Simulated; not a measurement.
**Molecular dynamics, with input and output: SiHSeS (charge −1) (part 1 of 5)**

- system: SiHSeS, charge −1
- method: RKS CAM-B3LYP/def2-SVP

It belongs to a series of runs on one base structure; here: dynamics from the highest image of the converged band. Figures and captions count atoms from 1; the log counts them from 0 in places.

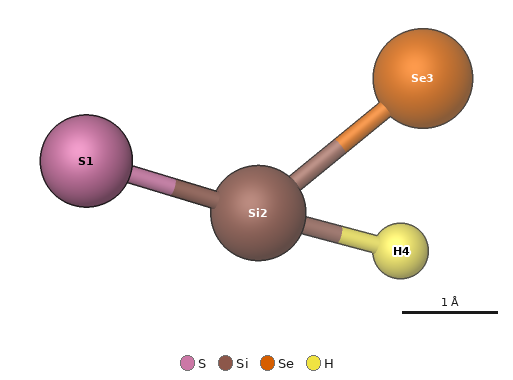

**Figure 1.** The starting structure (ball-and-stick view, seen at a tilt; atoms are numbered from 1 in the order of the input). Bond lengths as drawn: H–Si 1.64 Å, Se–Si 2.27 Å and S–Si 2.01 Å.

**Input file**
```yaml
crystal:
  periodic: [false, false, false]
  atoms:
    - { symbol: S, position_ang: [-1.666758, -0.238111, 1.555074] }
    - { symbol: Si, position_ang: [-0.499885, 0.18126, -0.02224] }
    - { symbol: Se, position_ang: [1.67811, -0.432119, -0.24033] }
    - { symbol: H, position_ang: [0.488542, 0.48897, -1.292505] }
total_charge: -1
basis:
  gaussian: { orbitals: def2-SVP }
hamiltonian:
  xc: cam_b3lyp
md:
  timestep: 0.5
  n_steps: 200
  ensemble: nve
  temperature: 300.0
  initial_velocities: maxwell_boltzmann
  seed: 11396
```

Run on 2 threads of Arm Neoverse N1, 16 GiB of memory available, shared host.

Launched with:
```bash
dft run input.yaml --threads 2 --pin off --max-ram 3072MiB --backend cpu --events-out ev --progress --plain --runs-dir out
```

**What the program printed**
```
Engine: dft, aarch64-unknown-linux-gnu
Functional definition: CAM-B3LYP
  parameter alpha = 0.19
  parameter beta = 0.46
  parameter omega = 0.33/bohr
  parameter ac = 0.81
  exchange = (1 - alpha - beta)*b88_x + beta*b88_x_sr(omega) + alpha*exact_x + beta*exact_x_lr(omega)
  correlation = (1 - ac)*vwn5_c + ac*lyp_c
728 factors; integrals over basis functions are off by at most 2.3e-4 eV
252 factors; integrals over basis functions are off by at most 7.0e-7 eV
mean field evaluation 1: about -84068.5463 eV, gradient 1.8e1 eV
mean field evaluation 2: about -84068.0574 eV, gradient 2.2e1 eV
mean field evaluation 4: about -84069.5404 eV, gradient 7.3e-1 eV
mean field evaluation 8: about -84069.5444 eV, gradient 1.8e-2 eV
mean field evaluation 16: about -84069.5444 eV, gradient 2.8e-5 eV
mean field -84069.54440789 eV, -3089.4987726060 hartree, gradient 2.8e-5 eV, S^2 0.000000; 0 other end points of the search recorded, 0 dependent functions left out
the calculation of the forces begins
reference -84069.54450560 eV, -3089.4987761967 hartree; 33, 33 occupied and 40, 40 virtual orbitals, 728 factors
md step     0: t =     0.00 fs  T =   300.0 K  F+E_penalty+E_count = -84069.54440789 eV  E_kin = 0.077556 eV  conserved = -84069.46685189 eV  (29 SCF iters)
these checks for a lower state are left out or cut short: starts, cluster_reference, orbital_swaps, neighbouring_geometries, increment
728 factors; integrals over basis functions are off by at most 2.3e-4 eV
252 factors; integrals over basis functions are off by at most 7.0e-7 eV
mean field -84069.54381014 eV, -3089.4987506393 hartree, gradient 1.6e-5 eV, S^2 0.000000; 0 other end points of the search recorded, 0 dependent functions left out
the calculation of the forces begins
reference -84069.54390800 eV, -3089.4987542354 hartree; 33, 33 occupied and 40, 40 virtual orbitals, 728 factors
md step     1: t =     0.50 fs  T =   297.7 K  F+E_penalty+E_count = -84069.54381014 eV  E_kin = 0.076964 eV  conserved = -84069.46684567 eV  (30 SCF iters)
[... from here on the SCF iterations and repeated set-up lines of each step are left out, up to the last step ...]
md step     2: t =     1.00 fs  T =   291.2 K  F+E_penalty+E_count = -84069.54210915 eV  E_kin = 0.075275 eV  conserved = -84069.46683372 eV  (30 SCF iters)
md step     3: t =     1.50 fs  T =   281.1 K  F+E_penalty+E_count = -84069.53948467 eV  E_kin = 0.072667 eV  conserved = -84069.46681748 eV  (30 SCF iters)
md step     4: t =     2.00 fs  T =   268.4 K  F+E_penalty+E_count = -84069.53618522 eV  E_kin = 0.069386 eV  conserved = -84069.46679877 eV  (30 SCF iters)
md step     5: t =     2.50 fs  T =   254.2 K  F+E_penalty+E_count = -84069.53250133 eV  E_kin = 0.065722 eV  conserved = -84069.46677926 eV  (29 SCF iters)
md step     6: t =     3.00 fs  T =   239.7 K  F+E_penalty+E_count = -84069.52873901 eV  E_kin = 0.061979 eV  conserved = -84069.46676026 eV  (29 SCF iters)
md step     7: t =     3.50 fs  T =   226.1 K  F+E_penalty+E_count = -84069.52519613 eV  E_kin = 0.058453 eV  conserved = -84069.46674338 eV  (29 SCF iters)
md step     8: t =     4.00 fs  T =   214.3 K  F+E_penalty+E_count = -84069.52214028 eV  E_kin = 0.055411 eV  conserved = -84069.46672948 eV  (28 SCF iters)
md step     9: t =     4.50 fs  T =   205.3 K  F+E_penalty+E_count = -84069.51979232 eV  E_kin = 0.053073 eV  conserved = -84069.46671939 eV  (28 SCF iters)
md step    10: t =     5.00 fs  T =   199.6 K  F+E_penalty+E_count = -84069.51831312 eV  E_kin = 0.051599 eV  conserved = -84069.46671363 eV  (28 SCF iters)
md step    11: t =     5.50 fs  T =   197.6 K  F+E_penalty+E_count = -84069.51779471 eV  E_kin = 0.051082 eV  conserved = -84069.46671250 eV  (30 SCF iters)
md step    12: t =     6.00 fs  T =   199.4 K  F+E_penalty+E_count = -84069.51825537 eV  E_kin = 0.051539 eV  conserved = -84069.46671601 eV  (28 SCF iters)
md step    13: t =     6.50 fs  T =   204.7 K  F+E_penalty+E_count = -84069.51963881 eV  E_kin = 0.052915 eV  conserved = -84069.46672402 eV  (28 SCF iters)
md step    14: t =     7.00 fs  T =   213.1 K  F+E_penalty+E_count = -84069.52181701 eV  E_kin = 0.055081 eV  conserved = -84069.46673610 eV  (28 SCF iters)
md step    15: t =     7.50 fs  T =   223.8 K  F+E_penalty+E_count = -84069.52459709 eV  E_kin = 0.057846 eV  conserved = -84069.46675146 eV  (29 SCF iters)
md step    16: t =     8.00 fs  T =   235.8 K  F+E_penalty+E_count = -84069.52773294 eV  E_kin = 0.060964 eV  conserved = -84069.46676944 eV  (29 SCF iters)
md step    17: t =     8.50 fs  T =   248.1 K  F+E_penalty+E_count = -84069.53093981 eV  E_kin = 0.064151 eV  conserved = -84069.46678870 eV  (29 SCF iters)
md step    18: t =     9.00 fs  T =   259.6 K  F+E_penalty+E_count = -84069.53391438 eV  E_kin = 0.067107 eV  conserved = -84069.46680780 eV  (29 SCF iters)
md step    19: t =     9.50 fs  T =   269.0 K  F+E_penalty+E_count = -84069.53635810 eV  E_kin = 0.069533 eV  conserved = -84069.46682510 eV  (29 SCF iters)
md step    20: t =    10.00 fs  T =   275.3 K  F+E_penalty+E_count = -84069.53800349 eV  E_kin = 0.071165 eV  conserved = -84069.46683888 eV  (30 SCF iters)
md step    21: t =    10.50 fs  T =   277.7 K  F+E_penalty+E_count = -84069.53864168 eV  E_kin = 0.071794 eV  conserved = -84069.46684749 eV  (29 SCF iters)
md step    22: t =    11.00 fs  T =   275.8 K  F+E_penalty+E_count = -84069.53814836 eV  E_kin = 0.071299 eV  conserved = -84069.46684922 eV  (29 SCF iters)
md step    23: t =    11.50 fs  T =   269.5 K  F+E_penalty+E_count = -84069.53650644 eV  E_kin = 0.069663 eV  conserved = -84069.46684342 eV  (29 SCF iters)
md step    24: t =    12.00 fs  T =   259.1 K  F+E_penalty+E_count = -84069.53381867 eV  E_kin = 0.066989 eV  conserved = -84069.46682985 eV  (29 SCF iters)
md step    25: t =    12.50 fs  T =   245.6 K  F+E_penalty+E_count = -84069.53030951 eV  E_kin = 0.063500 eV  conserved = -84069.46680930 eV  (29 SCF iters)
md step    26: t =    13.00 fs  T =   230.3 K  F+E_penalty+E_count = -84069.52631181 eV  E_kin = 0.059528 eV  conserved = -84069.46678355 eV  (29 SCF iters)
md step    27: t =    13.50 fs  T =   214.6 K  F+E_penalty+E_count = -84069.52223792 eV  E_kin = 0.055483 eV  conserved = -84069.46675522 eV  (29 SCF iters)
md step    28: t =    14.00 fs  T =   200.4 K  F+E_penalty+E_count = -84069.51853799 eV  E_kin = 0.051810 eV  conserved = -84069.46672823 eV  (29 SCF iters)
md step    29: t =    14.50 fs  T =   189.3 K  F+E_penalty+E_count = -84069.51564644 eV  E_kin = 0.048942 eV  conserved = -84069.46670487 eV  (29 SCF iters)
md step    30: t =    15.00 fs  T =   182.8 K  F+E_penalty+E_count = -84069.51393331 eV  E_kin = 0.047245 eV  conserved = -84069.46668843 eV  (29 SCF iters)
md step    31: t =    15.50 fs  T =   181.7 K  F+E_penalty+E_count = -84069.51365891 eV  E_kin = 0.046978 eV  conserved = -84069.46668062 eV  (29 SCF iters)
md step    32: t =    16.00 fs  T =   186.7 K  F+E_penalty+E_count = -84069.51494789 eV  E_kin = 0.048266 eV  conserved = -84069.46668167 eV  (29 SCF iters)
md step    33: t =    16.50 fs  T =   197.6 K  F+E_penalty+E_count = -84069.51778564 eV  E_kin = 0.051095 eV  conserved = -84069.46669021 eV  (30 SCF iters)
md step    34: t =    17.00 fs  T =   214.0 K  F+E_penalty+E_count = -84069.52203892 eV  E_kin = 0.055335 eV  conserved = -84069.46670353 eV  (30 SCF iters)
md step    35: t =    17.50 fs  T =   235.1 K  F+E_penalty+E_count = -84069.52749780 eV  E_kin = 0.060780 eV  conserved = -84069.46671799 eV  (30 SCF iters)
md step    36: t =    18.00 fs  T =   260.0 K  F+E_penalty+E_count = -84069.53393194 eV  E_kin = 0.067202 eV  conserved = -84069.46672955 eV  (30 SCF iters)
md step    37: t =    18.50 fs  T =   287.9 K  F+E_penalty+E_count = -84069.54115308 eV  E_kin = 0.074419 eV  conserved = -84069.46673440 eV  (32 SCF iters)
md step    38: t =    19.00 fs  T =   318.5 K  F+E_penalty+E_count = -84069.54907543 eV  E_kin = 0.082346 eV  conserved = -84069.46672924 eV  (32 SCF iters)
md step    39: t =    19.50 fs  T =   352.2 K  F+E_penalty+E_count = -84069.55776827 eV  E_kin = 0.091057 eV  conserved = -84069.46671157 eV  (32 SCF iters)
md step    40: t =    20.00 fs  T =   390.0 K  F+E_penalty+E_count = -84069.56749733 eV  E_kin = 0.100818 eV  conserved = -84069.46667955 eV  (31 SCF iters)
md step    41: t =    20.50 fs  T =   433.7 K  F+E_penalty+E_count = -84069.57875512 eV  E_kin = 0.112123 eV  conserved = -84069.46663218 eV  (30 SCF iters)
md step    42: t =    21.00 fs  T =   486.3 K  F+E_penalty+E_count = -84069.59227979 eV  E_kin = 0.125711 eV  conserved = -84069.46656916 eV  (31 SCF iters)
md step    43: t =    21.50 fs  T =   551.5 K  F+E_penalty+E_count = -84069.60906390 eV  E_kin = 0.142573 eV  conserved = -84069.46649107 eV  (30 SCF iters)
md step    44: t =    22.00 fs  T =   634.2 K  F+E_penalty+E_count = -84069.63034989 eV  E_kin = 0.163950 eV  conserved = -84069.46639983 eV  (30 SCF iters)
md step    45: t =    22.50 fs  T =   740.0 K  F+E_penalty+E_count = -84069.65760468 eV  E_kin = 0.191304 eV  conserved = -84069.46630047 eV  (30 SCF iters)
md step    46: t =    23.00 fs  T =   875.2 K  F+E_penalty+E_count = -84069.69245431 eV  E_kin = 0.226251 eV  conserved = -84069.46620286 eV  (30 SCF iters)
md step    47: t =    23.50 fs  T =  1046.1 K  F+E_penalty+E_count = -84069.73654919 eV  E_kin = 0.270425 eV  conserved = -84069.46612434 eV  (30 SCF iters)
md step    48: t =    24.00 fs  T =  1258.0 K  F+E_penalty+E_count = -84069.79131801 eV  E_kin = 0.325225 eV  conserved = -84069.46609347 eV  (30 SCF iters)
md step    49: t =    24.50 fs  T =  1514.1 K  F+E_penalty+E_count = -84069.85756466 eV  E_kin = 0.391414 eV  conserved = -84069.46615096 eV  (30 SCF iters)
md step    50: t =    25.00 fs  T =  1812.4 K  F+E_penalty+E_count = -84069.93489543 eV  E_kin = 0.468551 eV  conserved = -84069.46634480 eV  (30 SCF iters)
md step    51: t =    25.50 fs  T =  2144.3 K  F+E_penalty+E_count = -84070.02105250 eV  E_kin = 0.554340 eV  conserved = -84069.46671208 eV  (30 SCF iters)
md step    52: t =    26.00 fs  T =  2491.7 K  F+E_penalty+E_count = -84070.11140361 eV  E_kin = 0.644155 eV  conserved = -84069.46724910 eV  (30 SCF iters)
md step    53: t =    26.50 fs  T =  2828.2 K  F+E_penalty+E_count = -84070.19902190 eV  E_kin = 0.731147 eV  conserved = -84069.46787473 eV  (30 SCF iters)
md step    54: t =    27.00 fs  T =  3123.4 K  F+E_penalty+E_count = -84070.27587152 eV  E_kin = 0.807464 eV  conserved = -84069.46840718 eV  (29 SCF iters)
md step    55: t =    27.50 fs  T =  3353.0 K  F+E_penalty+E_count = -84070.33540295 eV  E_kin = 0.866811 eV  conserved = -84069.46859163 eV  (29 SCF iters)
md step    56: t =    28.00 fs  T =  3511.9 K  F+E_penalty+E_count = -84070.37610680 eV  E_kin = 0.907890 eV  conserved = -84069.46821669 eV  (28 SCF iters)
md step    57: t =    28.50 fs  T =  3624.6 K  F+E_penalty+E_count = -84070.40432852 eV  E_kin = 0.937027 eV  conserved = -84069.46730129 eV  (28 SCF iters)
md step    58: t =    29.00 fs  T =  3742.4 K  F+E_penalty+E_count = -84070.43371345 eV  E_kin = 0.967476 eV  conserved = -84069.46623749 eV  (28 SCF iters)
md step    59: t =    29.50 fs  T =  3921.8 K  F+E_penalty+E_count = -84070.47951450 eV  E_kin = 1.013856 eV  conserved = -84069.46565869 eV  (28 SCF iters)
md step    60: t =    30.00 fs  T =  4192.2 K  F+E_penalty+E_count = -84070.54978786 eV  E_kin = 1.083780 eV  conserved = -84069.46600778 eV  (29 SCF iters)
md step    61: t =    30.50 fs  T =  4534.4 K  F+E_penalty+E_count = -84070.63941076 eV  E_kin = 1.172244 eV  conserved = -84069.46716677 eV  (29 SCF iters)
md step    62: t =    31.00 fs  T =  4886.5 K  F+E_penalty+E_count = -84070.73181140 eV  E_kin = 1.263259 eV  conserved = -84069.46855252 eV  (28 SCF iters)
md step    63: t =    31.50 fs  T =  5173.8 K  F+E_penalty+E_count = -84070.80710357 eV  E_kin = 1.337538 eV  conserved = -84069.46956579 eV  (30 SCF iters)
md step    64: t =    32.00 fs  T =  5340.4 K  F+E_penalty+E_count = -84070.85054631 eV  E_kin = 1.380606 eV  conserved = -84069.46994069 eV  (30 SCF iters)
md step    65: t =    32.50 fs  T =  5364.3 K  F+E_penalty+E_count = -84070.85652723 eV  E_kin = 1.386783 eV  conserved = -84069.46974379 eV  (30 SCF iters)
md step    66: t =    33.00 fs  T =  5255.3 K  F+E_penalty+E_count = -84070.82779423 eV  E_kin = 1.358591 eV  conserved = -84069.46920339 eV  (30 SCF iters)
md step    67: t =    33.50 fs  T =  5043.1 K  F+E_penalty+E_count = -84070.77227922 eV  E_kin = 1.303736 eV  conserved = -84069.46854305 eV  (31 SCF iters)
md step    68: t =    34.00 fs  T =  4765.3 K  F+E_penalty+E_count = -84070.69984583 eV  E_kin = 1.231934 eV  conserved = -84069.46791224 eV  (29 SCF iters)
md step    69: t =    34.50 fs  T =  4458.7 K  F+E_penalty+E_count = -84070.62004404 eV  E_kin = 1.152661 eV  conserved = -84069.46738319 eV  (29 SCF iters)
md step    70: t =    35.00 fs  T =  4154.4 K  F+E_penalty+E_count = -84070.54097401 eV  E_kin = 1.073999 eV  conserved = -84069.46697479 eV  (30 SCF iters)
md step    71: t =    35.50 fs  T =  3876.9 K  F+E_penalty+E_count = -84070.46894357 eV  E_kin = 1.002264 eV  conserved = -84069.46667929 eV  (29 SCF iters)
md step    72: t =    36.00 fs  T =  3644.1 K  F+E_penalty+E_count = -84070.40855197 eV  E_kin = 0.942074 eV  conserved = -84069.46647844 eV  (30 SCF iters)
md step    73: t =    36.50 fs  T =  3468.2 K  F+E_penalty+E_count = -84070.36294491 eV  E_kin = 0.896593 eV  conserved = -84069.46635199 eV  (31 SCF iters)
md step    74: t =    37.00 fs  T =  3356.8 K  F+E_penalty+E_count = -84070.33409326 eV  E_kin = 0.867808 eV  conserved = -84069.46628534 eV  (30 SCF iters)
md step    75: t =    37.50 fs  T =  3314.0 K  F+E_penalty+E_count = -84070.32301042 eV  E_kin = 0.856741 eV  conserved = -84069.46626980 eV  (31 SCF iters)
md step    76: t =    38.00 fs  T =  3340.5 K  F+E_penalty+E_count = -84070.32988475 eV  E_kin = 0.863582 eV  conserved = -84069.46630257 eV  (30 SCF iters)
md step    77: t =    38.50 fs  T =  3433.9 K  F+E_penalty+E_count = -84070.35411662 eV  E_kin = 0.887728 eV  conserved = -84069.46638815 eV  (30 SCF iters)
md step    78: t =    39.00 fs  T =  3588.6 K  F+E_penalty+E_count = -84070.39425236 eV  E_kin = 0.927714 eV  conserved = -84069.46653810 eV  (30 SCF iters)
md step    79: t =    39.50 fs  T =  3794.9 K  F+E_penalty+E_count = -84070.44781611 eV  E_kin = 0.981045 eV  conserved = -84069.46677115 eV  (29 SCF iters)
md step    80: t =    40.00 fs  T =  4038.1 K  F+E_penalty+E_count = -84070.51104726 eV  E_kin = 1.043937 eV  conserved = -84069.46711037 eV  (30 SCF iters)
md step    81: t =    40.50 fs  T =  4297.6 K  F+E_penalty+E_count = -84070.57858370 eV  E_kin = 1.111006 eV  conserved = -84069.46757819 eV  (29 SCF iters)
md step    82: t =    41.00 fs  T =  4545.1 K  F+E_penalty+E_count = -84070.64318102 eV  E_kin = 1.174997 eV  conserved = -84069.46818390 eV  (29 SCF iters)
md step    83: t =    41.50 fs  T =  4745.4 K  F+E_penalty+E_count = -84070.69566830 eV  E_kin = 1.226769 eV  conserved = -84069.46889906 eV  (30 SCF iters)
md step    84: t =    42.00 fs  T =  4858.0 K  F+E_penalty+E_count = -84070.72550693 eV  E_kin = 1.255883 eV  conserved = -84069.46962350 eV  (29 SCF iters)
md step    85: t =    42.50 fs  T =  4844.1 K  F+E_penalty+E_count = -84070.72245459 eV  E_kin = 1.252307 eV  conserved = -84069.47014764 eV  (30 SCF iters)
md step    86: t =    43.00 fs  T =  4679.1 K  F+E_penalty+E_count = -84070.67980095 eV  E_kin = 1.209642 eV  conserved = -84069.47015890 eV  (29 SCF iters)
md step    87: t =    43.50 fs  T =  4369.4 K  F+E_penalty+E_count = -84070.59894650 eV  E_kin = 1.129586 eV  conserved = -84069.46936054 eV  (29 SCF iters)
md step    88: t =    44.00 fs  T =  3967.7 K  F+E_penalty+E_count = -84070.49345464 eV  E_kin = 1.025726 eV  conserved = -84069.46772910 eV  (30 SCF iters)
md step    89: t =    44.50 fs  T =  3570.6 K  F+E_penalty+E_count = -84070.38883741 eV  E_kin = 0.923065 eV  conserved = -84069.46577275 eV  (29 SCF iters)
md step    90: t =    45.00 fs  T =  3288.9 K  F+E_penalty+E_count = -84070.31467682 eV  E_kin = 0.850240 eV  conserved = -84069.46443657 eV  (29 SCF iters)
md step    91: t =    45.50 fs  T =  3196.7 K  F+E_penalty+E_count = -84070.29087784 eV  E_kin = 0.826403 eV  conserved = -84069.46447488 eV  (29 SCF iters)
md step    92: t =    46.00 fs  T =  3292.2 K  F+E_penalty+E_count = -84070.31691370 eV  E_kin = 0.851102 eV  conserved = -84069.46581167 eV  (29 SCF iters)
md step    93: t =    46.50 fs  T =  3501.4 K  F+E_penalty+E_count = -84070.37279707 eV  E_kin = 0.905178 eV  conserved = -84069.46761878 eV  (30 SCF iters)
md step    94: t =    47.00 fs  T =  3720.3 K  F+E_penalty+E_count = -84070.43078908 eV  E_kin = 0.961776 eV  conserved = -84069.46901300 eV  (30 SCF iters)
md step    95: t =    47.50 fs  T =  3863.4 K  F+E_penalty+E_count = -84070.46835906 eV  E_kin = 0.998763 eV  conserved = -84069.46959583 eV  (29 SCF iters)
md step    96: t =    48.00 fs  T =  3888.1 K  F+E_penalty+E_count = -84070.47460886 eV  E_kin = 1.005150 eV  conserved = -84069.46945896 eV  (31 SCF iters)
md step    97: t =    48.50 fs  T =  3793.4 K  F+E_penalty+E_count = -84070.44956894 eV  E_kin = 0.980664 eV  conserved = -84069.46890454 eV  (28 SCF iters)
md step    98: t =    49.00 fs  T =  3604.6 K  F+E_penalty+E_count = -84070.40006595 eV  E_kin = 0.931850 eV  conserved = -84069.46821619 eV  (28 SCF iters)
md step    99: t =    49.50 fs  T =  3357.5 K  F+E_penalty+E_count = -84070.33554493 eV  E_kin = 0.867974 eV  conserved = -84069.46757060 eV  (32 SCF iters)
md step   100: t =    50.00 fs  T =  3087.8 K  F+E_penalty+E_count = -84070.26529621 eV  E_kin = 0.798251 eV  conserved = -84069.46704530 eV  (33 SCF iters)
md step   101: t =    50.50 fs  T =  2825.6 K  F+E_penalty+E_count = -84070.19712506 eV  E_kin = 0.730471 eV  conserved = -84069.46665454 eV  (27 SCF iters)
md step   102: t =    51.00 fs  T =  2594.0 K  F+E_penalty+E_count = -84070.13698486 eV  E_kin = 0.670602 eV  conserved = -84069.46638317 eV  (32 SCF iters)
md step   103: t =    51.50 fs  T =  2409.4 K  F+E_penalty+E_count = -84070.08909679 eV  E_kin = 0.622889 eV  conserved = -84069.46620795 eV  (32 SCF iters)
md step   104: t =    52.00 fs  T =  2282.7 K  F+E_penalty+E_count = -84070.05623643 eV  E_kin = 0.590129 eV  conserved = -84069.46610760 eV  (32 SCF iters)
md step   105: t =    52.50 fs  T =  2220.1 K  F+E_penalty+E_count = -84070.04001458 eV  E_kin = 0.573947 eV  conserved = -84069.46606768 eV  (32 SCF iters)
md step   106: t =    53.00 fs  T =  2224.2 K  F+E_penalty+E_count = -84070.04107366 eV  E_kin = 0.574991 eV  conserved = -84069.46608249 eV  (32 SCF iters)
md step   107: t =    53.50 fs  T =  2293.9 K  F+E_penalty+E_count = -84070.05916887 eV  E_kin = 0.593014 eV  conserved = -84069.46615485 eV  (32 SCF iters)
md step   108: t =    54.00 fs  T =  2424.7 K  F+E_penalty+E_count = -84070.09312769 eV  E_kin = 0.626831 eV  conserved = -84069.46629663 eV  (32 SCF iters)
md step   109: t =    54.50 fs  T =  2607.8 K  F+E_penalty+E_count = -84070.14068771 eV  E_kin = 0.674160 eV  conserved = -84069.46652760 eV  (34 SCF iters)
md step   110: t =    55.00 fs  T =  2829.0 K  F+E_penalty+E_count = -84070.19823113 eV  E_kin = 0.731359 eV  conserved = -84069.46687262 eV  (31 SCF iters)
md step   111: t =    55.50 fs  T =  3067.9 K  F+E_penalty+E_count = -84070.26046648 eV  E_kin = 0.793112 eV  conserved = -84069.46735489 eV  (31 SCF iters)
md step   112: t =    56.00 fs  T =  3296.5 K  F+E_penalty+E_count = -84070.32017860 eV  E_kin = 0.852200 eV  conserved = -84069.46797855 eV  (34 SCF iters)
md step   113: t =    56.50 fs  T =  3479.8 K  F+E_penalty+E_count = -84070.36830454 eV  E_kin = 0.899602 eV  conserved = -84069.46870280 eV  (34 SCF iters)
```

The CAM-B3LYP/def2-SVP dynamics run behind this (4 atoms in its input) took 8.5 min on 2 threads of Arm Neoverse N1. The machine was shared, and the program was a development build.
